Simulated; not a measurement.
Molecular dynamics, with input and output: HfH4ClO3F (part 1 of 3)

HfH4ClO3F, computed with RKS PBE/def2-SVP.

It belongs to a series of runs on one base structure; here: dynamics from the highest image of the converged band. Figures and captions count atoms from 1; the log counts them from 0 in places.

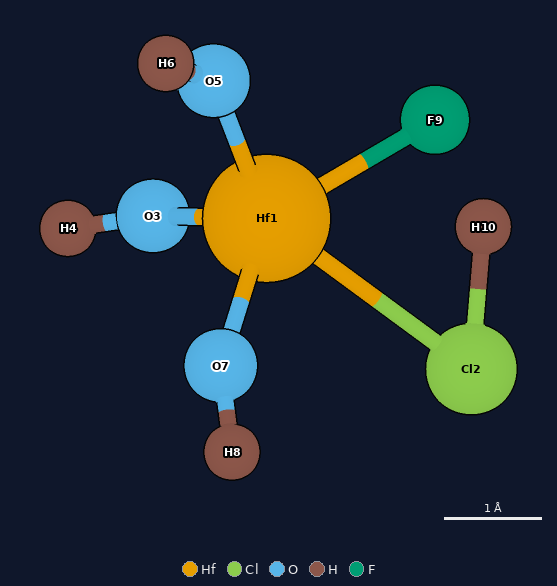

**Figure 1.** The structure as given in the input (ball-and-stick view, seen at a tilt; atoms are numbered from 1 in the order of the input). Sticks mark near contacts.

## Summary

- outcome: finished
- mean temperature over the second half: 83 K
- trajectory: 200 steps, 100 fs
- ensemble: nve
- temperature in the input: 100.0 K
- time step: 0.5 fs
- potential energy (last step): −22735.9378 eV
- mean-field energy (last step): −22735.9378 eV
- largest force (length of the vector) (last step): 0.690 eV/Å
- hardware: 4 threads of Arm Neoverse V1, 24 GiB of memory available, shared host
- wall time: 5.9 min (CPU time 22 min)
- peak memory: 0.18 GiB

## Notes

So short a trajectory is not equilibrated.

## Input file
```yaml
crystal:
  periodic: [false, false, false]
  atoms:
    - { symbol: Hf, position_ang: [0.111826, 0.278575, 0.07769] }
    - { symbol: Cl, position_ang: [0.57354, -0.366409, 2.749094] }
    - { symbol: O, position_ang: [1.760257, -0.238499, -0.787577] }
    - { symbol: H, position_ang: [2.209247, -0.725125, -1.492604] }
    - { symbol: O, position_ang: [-0.851533, 1.436581, -1.147872] }
    - { symbol: H, position_ang: [-1.577074, 1.446582, -1.788742] }
    - { symbol: O, position_ang: [-1.064193, -1.259491, 0.070016] }
    - { symbol: H, position_ang: [-1.496726, -2.023943, 0.472728] }
    - { symbol: F, position_ang: [0.605457, 1.879669, 1.370018] }
    - { symbol: H, position_ang: [0.705698, 1.043058, 2.295147] }
basis:
  gaussian: { orbitals: def2-SVP }
hamiltonian:
  xc: pbe
md:
  timestep: 0.5
  n_steps: 200
  ensemble: nve
  temperature: 100.0
  initial_velocities: maxwell_boltzmann
  seed: 5224
```

Launch command:
```bash
dft run input.yaml --threads 4 --pin off --max-ram 5120MiB --backend cpu --events-out ev --progress --plain --runs-dir out
```

## Log
```
Engine: dft, aarch64-unknown-linux-gnu
Functional definition: PBE
  parameter kappa = 0.804
  parameter beta = 0.06672455060314922
  exchange = pbe_x(kappa = kappa, mu = beta*pi^2/3)
  correlation = pbe_c(beta = beta)
1318 factors; their error is unknown
mean field evaluation 1: about -22716.9609 eV, gradient 1.0e2 eV
mean field evaluation 2: about -22470.4012 eV, gradient 3.2e2 eV
mean field evaluation 4: about -22734.4421 eV, gradient 3.0e1 eV
mean field evaluation 8: about -22736.0071 eV, gradient 4.2e-1 eV
mean field evaluation 16: about -22735.9248 eV, gradient 2.1e-3 eV
mean field -22735.92479108 eV, -835.5298251088 hartree, gradient 6.8e-5 eV, S^2 0.000000; 0 other end points of the search recorded, 0 dependent functions left out
the calculation of the forces begins
reference -22735.92487318 eV, -835.5298281259 hartree; 33, 33 occupied and 93, 93 virtual orbitals, 1318 factors
md step     0: t =     0.00 fs  T =   100.0 K  F+E_penalty+E_count = -22735.92479108 eV  E_kin = 0.103408 eV  conserved = -22735.82138308 eV  (30 SCF iters)
these checks for a lower state are left out or cut short: starts, cluster_reference, orbital_swaps, neighbouring_geometries, increment
1318 factors; their error is unknown
mean field -22735.92363325 eV, -835.5297825596 hartree, gradient 1.0e-5 eV, S^2 0.000000; 0 other end points of the search recorded, 0 dependent functions left out
the calculation of the forces begins
reference -22735.92371535 eV, -835.5297855765 hartree; 33, 33 occupied and 93, 93 virtual orbitals, 1318 factors
md step     1: t =     0.50 fs  T =    98.9 K  F+E_penalty+E_count = -22735.92363325 eV  E_kin = 0.102280 eV  conserved = -22735.82135302 eV  (31 SCF iters)
[... from here on the SCF iterations and repeated set-up lines of each step are left out, up to the last step ...]
md step     2: t =     1.00 fs  T =    96.1 K  F+E_penalty+E_count = -22735.92064901 eV  E_kin = 0.099382 eV  conserved = -22735.82126739 eV  (31 SCF iters)
md step     3: t =     1.50 fs  T =    92.8 K  F+E_penalty+E_count = -22735.91717621 eV  E_kin = 0.096006 eV  conserved = -22735.82117009 eV  (31 SCF iters)
md step     4: t =     2.00 fs  T =    90.5 K  F+E_penalty+E_count = -22735.91472350 eV  E_kin = 0.093609 eV  conserved = -22735.82111448 eV  (32 SCF iters)
md step     5: t =     2.50 fs  T =    90.0 K  F+E_penalty+E_count = -22735.91415303 eV  E_kin = 0.093022 eV  conserved = -22735.82113111 eV  (32 SCF iters)
md step     6: t =     3.00 fs  T =    90.9 K  F+E_penalty+E_count = -22735.91521165 eV  E_kin = 0.094003 eV  conserved = -22735.82120877 eV  (32 SCF iters)
md step     7: t =     3.50 fs  T =    92.3 K  F+E_penalty+E_count = -22735.91670167 eV  E_kin = 0.095399 eV  conserved = -22735.82130218 eV  (32 SCF iters)
md step     8: t =     4.00 fs  T =    92.7 K  F+E_penalty+E_count = -22735.91717234 eV  E_kin = 0.095812 eV  conserved = -22735.82136061 eV  (33 SCF iters)
md step     9: t =     4.50 fs  T =    91.2 K  F+E_penalty+E_count = -22735.91570116 eV  E_kin = 0.094345 eV  conserved = -22735.82135586 eV  (33 SCF iters)
md step    10: t =     5.00 fs  T =    88.0 K  F+E_penalty+E_count = -22735.91233964 eV  E_kin = 0.091047 eV  conserved = -22735.82129297 eV  (32 SCF iters)
md step    11: t =     5.50 fs  T =    84.0 K  F+E_penalty+E_count = -22735.90804624 eV  E_kin = 0.086843 eV  conserved = -22735.82120356 eV  (32 SCF iters)
md step    12: t =     6.00 fs  T =    80.3 K  F+E_penalty+E_count = -22735.90419997 eV  E_kin = 0.083071 eV  conserved = -22735.82112946 eV  (32 SCF iters)
md step    13: t =     6.50 fs  T =    78.2 K  F+E_penalty+E_count = -22735.90194784 eV  E_kin = 0.080844 eV  conserved = -22735.82110427 eV  (31 SCF iters)
md step    14: t =     7.00 fs  T =    77.9 K  F+E_penalty+E_count = -22735.90167651 eV  E_kin = 0.080536 eV  conserved = -22735.82114004 eV  (31 SCF iters)
md step    15: t =     7.50 fs  T =    78.9 K  F+E_penalty+E_count = -22735.90283027 eV  E_kin = 0.081610 eV  conserved = -22735.82122059 eV  (32 SCF iters)
md step    16: t =     8.00 fs  T =    80.1 K  F+E_penalty+E_count = -22735.90416436 eV  E_kin = 0.082856 eV  conserved = -22735.82130806 eV  (32 SCF iters)
md step    17: t =     8.50 fs  T =    80.2 K  F+E_penalty+E_count = -22735.90433572 eV  E_kin = 0.082977 eV  conserved = -22735.82135902 eV  (31 SCF iters)
md step    18: t =     9.00 fs  T =    78.6 K  F+E_penalty+E_count = -22735.90257641 eV  E_kin = 0.081231 eV  conserved = -22735.82134520 eV  (30 SCF iters)
md step    19: t =     9.50 fs  T =    75.3 K  F+E_penalty+E_count = -22735.89912321 eV  E_kin = 0.077853 eV  conserved = -22735.82127034 eV  (32 SCF iters)
md step    20: t =    10.00 fs  T =    71.5 K  F+E_penalty+E_count = -22735.89514740 eV  E_kin = 0.073975 eV  conserved = -22735.82117288 eV  (31 SCF iters)
md step    21: t =    10.50 fs  T =    68.7 K  F+E_penalty+E_count = -22735.89215893 eV  E_kin = 0.071052 eV  conserved = -22735.82110689 eV  (32 SCF iters)
md step    22: t =    11.00 fs  T =    67.8 K  F+E_penalty+E_count = -22735.89117715 eV  E_kin = 0.070067 eV  conserved = -22735.82111051 eV  (32 SCF iters)
md step    23: t =    11.50 fs  T =    68.6 K  F+E_penalty+E_count = -22735.89215059 eV  E_kin = 0.070969 eV  conserved = -22735.82118125 eV  (31 SCF iters)
md step    24: t =    12.00 fs  T =    70.3 K  F+E_penalty+E_count = -22735.89398966 eV  E_kin = 0.072711 eV  conserved = -22735.82127862 eV  (32 SCF iters)
md step    25: t =    12.50 fs  T =    71.4 K  F+E_penalty+E_count = -22735.89518130 eV  E_kin = 0.073830 eV  conserved = -22735.82135098 eV  (32 SCF iters)
md step    26: t =    13.00 fs  T =    70.8 K  F+E_penalty+E_count = -22735.89459256 eV  E_kin = 0.073229 eV  conserved = -22735.82136313 eV  (31 SCF iters)
md step    27: t =    13.50 fs  T =    68.4 K  F+E_penalty+E_count = -22735.89201722 eV  E_kin = 0.070704 eV  conserved = -22735.82131283 eV  (31 SCF iters)
md step    28: t =    14.00 fs  T =    64.8 K  F+E_penalty+E_count = -22735.88822131 eV  E_kin = 0.066994 eV  conserved = -22735.82122697 eV  (32 SCF iters)
md step    29: t =    14.50 fs  T =    61.3 K  F+E_penalty+E_count = -22735.88453179 eV  E_kin = 0.063385 eV  conserved = -22735.82114656 eV  (31 SCF iters)
md step    30: t =    15.00 fs  T =    59.1 K  F+E_penalty+E_count = -22735.88219749 eV  E_kin = 0.061089 eV  conserved = -22735.82110852 eV  (32 SCF iters)
md step    31: t =    15.50 fs  T =    58.7 K  F+E_penalty+E_count = -22735.88181066 eV  E_kin = 0.060680 eV  conserved = -22735.82113026 eV  (33 SCF iters)
md step    32: t =    16.00 fs  T =    59.8 K  F+E_penalty+E_count = -22735.88303536 eV  E_kin = 0.061833 eV  conserved = -22735.82120189 eV  (32 SCF iters)
md step    33: t =    16.50 fs  T =    61.4 K  F+E_penalty+E_count = -22735.88476435 eV  E_kin = 0.063475 eV  conserved = -22735.82128952 eV  (32 SCF iters)
md step    34: t =    17.00 fs  T =    62.2 K  F+E_penalty+E_count = -22735.88564997 eV  E_kin = 0.064301 eV  conserved = -22735.82134942 eV  (32 SCF iters)
md step    35: t =    17.50 fs  T =    61.3 K  F+E_penalty+E_count = -22735.88478337 eV  E_kin = 0.063435 eV  conserved = -22735.82134861 eV  (32 SCF iters)
md step    36: t =    18.00 fs  T =    58.9 K  F+E_penalty+E_count = -22735.88219878 eV  E_kin = 0.060915 eV  conserved = -22735.82128348 eV  (32 SCF iters)
md step    37: t =    18.50 fs  T =    55.8 K  F+E_penalty+E_count = -22735.87891772 eV  E_kin = 0.057731 eV  conserved = -22735.82118628 eV  (31 SCF iters)
md step    38: t =    19.00 fs  T =    53.5 K  F+E_penalty+E_count = -22735.87644683 eV  E_kin = 0.055337 eV  conserved = -22735.82111015 eV  (32 SCF iters)
md step    39: t =    19.50 fs  T =    53.1 K  F+E_penalty+E_count = -22735.87595918 eV  E_kin = 0.054860 eV  conserved = -22735.82109925 eV  (32 SCF iters)
md step    40: t =    20.00 fs  T =    54.6 K  F+E_penalty+E_count = -22735.87762286 eV  E_kin = 0.056462 eV  conserved = -22735.82116050 eV  (31 SCF iters)
md step    41: t =    20.50 fs  T =    57.3 K  F+E_penalty+E_count = -22735.88049500 eV  E_kin = 0.059235 eV  conserved = -22735.82125962 eV  (31 SCF iters)
md step    42: t =    21.00 fs  T =    59.7 K  F+E_penalty+E_count = -22735.88304119 eV  E_kin = 0.061697 eV  conserved = -22735.82134386 eV  (31 SCF iters)
md step    43: t =    21.50 fs  T =    60.5 K  F+E_penalty+E_count = -22735.88394465 eV  E_kin = 0.062572 eV  conserved = -22735.82137255 eV  (31 SCF iters)
md step    44: t =    22.00 fs  T =    59.4 K  F+E_penalty+E_count = -22735.88273930 eV  E_kin = 0.061403 eV  conserved = -22735.82133624 eV  (31 SCF iters)
md step    45: t =    22.50 fs  T =    56.8 K  F+E_penalty+E_count = -22735.87996853 eV  E_kin = 0.058712 eV  conserved = -22735.82125652 eV  (31 SCF iters)
md step    46: t =    23.00 fs  T =    53.9 K  F+E_penalty+E_count = -22735.87685829 eV  E_kin = 0.055685 eV  conserved = -22735.82117279 eV  (31 SCF iters)
md step    47: t =    23.50 fs  T =    51.8 K  F+E_penalty+E_count = -22735.87470366 eV  E_kin = 0.053579 eV  conserved = -22735.82112437 eV  (31 SCF iters)
md step    48: t =    24.00 fs  T =    51.4 K  F+E_penalty+E_count = -22735.87425382 eV  E_kin = 0.053120 eV  conserved = -22735.82113389 eV  (32 SCF iters)
md step    49: t =    24.50 fs  T =    52.4 K  F+E_penalty+E_count = -22735.87535847 eV  E_kin = 0.054161 eV  conserved = -22735.82119745 eV  (32 SCF iters)
md step    50: t =    25.00 fs  T =    53.9 K  F+E_penalty+E_count = -22735.87703107 eV  E_kin = 0.055746 eV  conserved = -22735.82128531 eV  (32 SCF iters)
md step    51: t =    25.50 fs  T =    54.7 K  F+E_penalty+E_count = -22735.87791578 eV  E_kin = 0.056562 eV  conserved = -22735.82135396 eV  (31 SCF iters)
md step    52: t =    26.00 fs  T =    53.8 K  F+E_penalty+E_count = -22735.87696453 eV  E_kin = 0.055598 eV  conserved = -22735.82136611 eV  (32 SCF iters)
md step    53: t =    26.50 fs  T =    51.0 K  F+E_penalty+E_count = -22735.87401021 eV  E_kin = 0.052699 eV  conserved = -22735.82131080 eV  (32 SCF iters)
md step    54: t =    27.00 fs  T =    47.1 K  F+E_penalty+E_count = -22735.86992551 eV  E_kin = 0.048712 eV  conserved = -22735.82121313 eV  (31 SCF iters)
md step    55: t =    27.50 fs  T =    43.6 K  F+E_penalty+E_count = -22735.86622649 eV  E_kin = 0.045102 eV  conserved = -22735.82112442 eV  (32 SCF iters)
md step    56: t =    28.00 fs  T =    41.8 K  F+E_penalty+E_count = -22735.86428227 eV  E_kin = 0.043188 eV  conserved = -22735.82109390 eV  (31 SCF iters)
md step    57: t =    28.50 fs  T =    42.0 K  F+E_penalty+E_count = -22735.86456692 eV  E_kin = 0.043430 eV  conserved = -22735.82113731 eV  (30 SCF iters)
md step    58: t =    29.00 fs  T =    43.7 K  F+E_penalty+E_count = -22735.86641448 eV  E_kin = 0.045186 eV  conserved = -22735.82122823 eV  (32 SCF iters)
md step    59: t =    29.50 fs  T =    45.6 K  F+E_penalty+E_count = -22735.86842102 eV  E_kin = 0.047106 eV  conserved = -22735.82131540 eV  (32 SCF iters)
md step    60: t =    30.00 fs  T =    46.3 K  F+E_penalty+E_count = -22735.86922810 eV  E_kin = 0.047874 eV  conserved = -22735.82135406 eV  (33 SCF iters)
md step    61: t =    30.50 fs  T =    45.3 K  F+E_penalty+E_count = -22735.86821789 eV  E_kin = 0.046890 eV  conserved = -22735.82132813 eV  (31 SCF iters)
md step    62: t =    31.00 fs  T =    43.1 K  F+E_penalty+E_count = -22735.86577358 eV  E_kin = 0.044520 eV  conserved = -22735.82125379 eV  (32 SCF iters)
md step    63: t =    31.50 fs  T =    40.5 K  F+E_penalty+E_count = -22735.86303757 eV  E_kin = 0.041870 eV  conserved = -22735.82116798 eV  (32 SCF iters)
md step    64: t =    32.00 fs  T =    38.9 K  F+E_penalty+E_count = -22735.86133553 eV  E_kin = 0.040224 eV  conserved = -22735.82111175 eV  (31 SCF iters)
md step    65: t =    32.50 fs  T =    39.1 K  F+E_penalty+E_count = -22735.86153928 eV  E_kin = 0.040427 eV  conserved = -22735.82111183 eV  (31 SCF iters)
md step    66: t =    33.00 fs  T =    41.1 K  F+E_penalty+E_count = -22735.86364618 eV  E_kin = 0.042476 eV  conserved = -22735.82116987 eV  (33 SCF iters)
md step    67: t =    33.50 fs  T =    44.0 K  F+E_penalty+E_count = -22735.86675554 eV  E_kin = 0.045495 eV  conserved = -22735.82126042 eV  (32 SCF iters)
md step    68: t =    34.00 fs  T =    46.5 K  F+E_penalty+E_count = -22735.86946843 eV  E_kin = 0.048127 eV  conserved = -22735.82134095 eV  (32 SCF iters)
md step    69: t =    34.50 fs  T =    47.6 K  F+E_penalty+E_count = -22735.87055189 eV  E_kin = 0.049181 eV  conserved = -22735.82137106 eV  (33 SCF iters)
md step    70: t =    35.00 fs  T =    46.6 K  F+E_penalty+E_count = -22735.86956629 eV  E_kin = 0.048234 eV  conserved = -22735.82133200 eV  (32 SCF iters)
md step    71: t =    35.50 fs  T =    44.4 K  F+E_penalty+E_count = -22735.86713561 eV  E_kin = 0.045894 eV  conserved = -22735.82124186 eV  (32 SCF iters)
md step    72: t =    36.00 fs  T =    42.1 K  F+E_penalty+E_count = -22735.86466294 eV  E_kin = 0.043515 eV  conserved = -22735.82114843 eV  (32 SCF iters)
md step    73: t =    36.50 fs  T =    41.1 K  F+E_penalty+E_count = -22735.86359287 eV  E_kin = 0.042489 eV  conserved = -22735.82110381 eV  (32 SCF iters)
md step    74: t =    37.00 fs  T =    42.1 K  F+E_penalty+E_count = -22735.86461586 eV  E_kin = 0.043483 eV  conserved = -22735.82113240 eV  (32 SCF iters)
md step    75: t =    37.50 fs  T =    44.6 K  F+E_penalty+E_count = -22735.86729647 eV  E_kin = 0.046081 eV  conserved = -22735.82121558 eV  (33 SCF iters)
md step    76: t =    38.00 fs  T =    47.4 K  F+E_penalty+E_count = -22735.87035340 eV  E_kin = 0.049048 eV  conserved = -22735.82130507 eV  (31 SCF iters)
md step    77: t =    38.50 fs  T =    49.4 K  F+E_penalty+E_count = -22735.87239549 eV  E_kin = 0.051043 eV  conserved = -22735.82135297 eV  (34 SCF iters)
md step    78: t =    39.00 fs  T =    49.6 K  F+E_penalty+E_count = -22735.87266068 eV  E_kin = 0.051323 eV  conserved = -22735.82133761 eV  (34 SCF iters)
md step    79: t =    39.50 fs  T =    48.4 K  F+E_penalty+E_count = -22735.87136759 eV  E_kin = 0.050098 eV  conserved = -22735.82126936 eV  (32 SCF iters)
md step    80: t =    40.00 fs  T =    46.8 K  F+E_penalty+E_count = -22735.86956242 eV  E_kin = 0.048380 eV  conserved = -22735.82118253 eV  (33 SCF iters)
md step    81: t =    40.50 fs  T =    45.9 K  F+E_penalty+E_count = -22735.86858780 eV  E_kin = 0.047469 eV  conserved = -22735.82111830 eV  (32 SCF iters)
md step    82: t =    41.00 fs  T =    46.7 K  F+E_penalty+E_count = -22735.86943733 eV  E_kin = 0.048330 eV  conserved = -22735.82110759 eV  (32 SCF iters)
md step    83: t =    41.50 fs  T =    49.4 K  F+E_penalty+E_count = -22735.87227338 eV  E_kin = 0.051116 eV  conserved = -22735.82115765 eV  (32 SCF iters)
md step    84: t =    42.00 fs  T =    53.3 K  F+E_penalty+E_count = -22735.87631654 eV  E_kin = 0.055069 eV  conserved = -22735.82124787 eV  (33 SCF iters)
md step    85: t =    42.50 fs  T =    56.9 K  F+E_penalty+E_count = -22735.88016960 eV  E_kin = 0.058832 eV  conserved = -22735.82133726 eV  (32 SCF iters)
```
